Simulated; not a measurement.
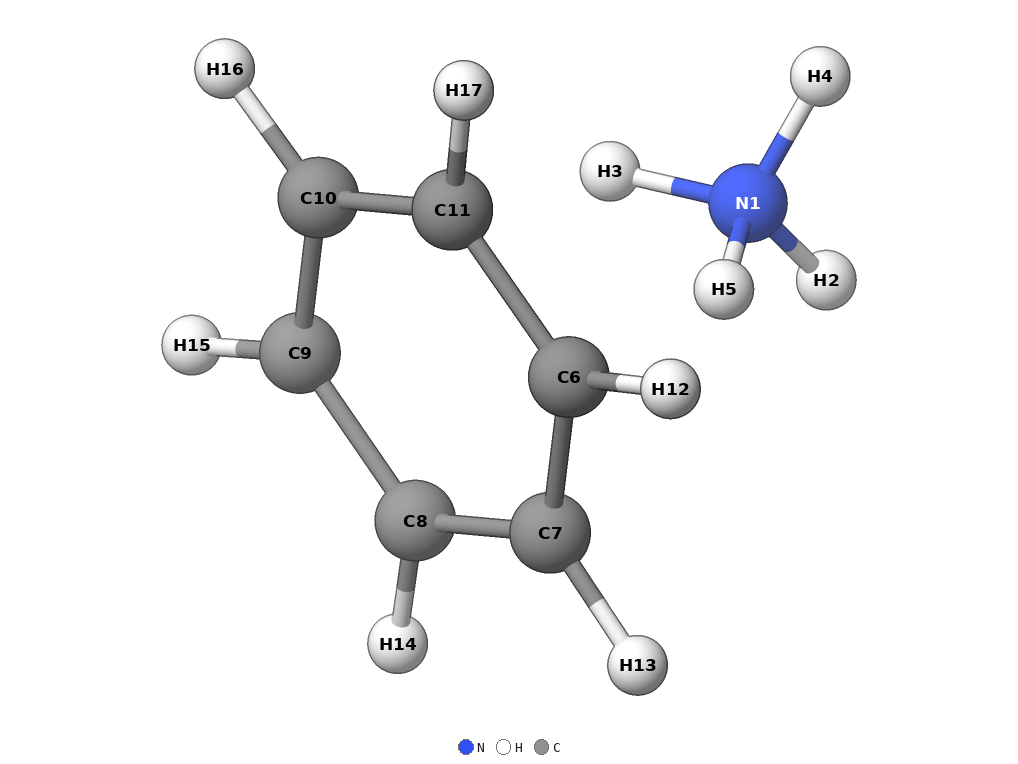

Atoms carry their numbers in the input. The species has charge +1 and is a spin singlet. The computed structure is the end point of a PBE-D4/def2-SVP optimisation. No frequency run is at hand to confirm it as a minimum.

Give these bond angles: C6–C7–C8, C6–C11–C10, C7–C6–C11, C7–C6–H12, C8–C7–H13, C8–C9–C10, C9–C10–C11, C9–C10–H16, C10–C9–H15, C10–C11–H17, C11–C6–H12, C11–C10–H16.

```
      angle  degrees
   C6–C7–C8    120.0
 C6–C11–C10    119.9
  C7–C6–C11    120.0
  C7–C6–H12    119.9
  C8–C7–H13    120.1
  C8–C9–C10    120.1
 C9–C10–C11    120.1
 C9–C10–H16    120.0
 C10–C9–H15    119.9
C10–C11–H17    120.1
 C11–C6–H12    120.0
C11–C10–H16    120.0
```

Time and hardware: the calculation behind this (17 atoms in its input) took 59 s (wall time) on 2 threads of AMD EPYC 7R13. The host was shared with other jobs. The program was a development build.
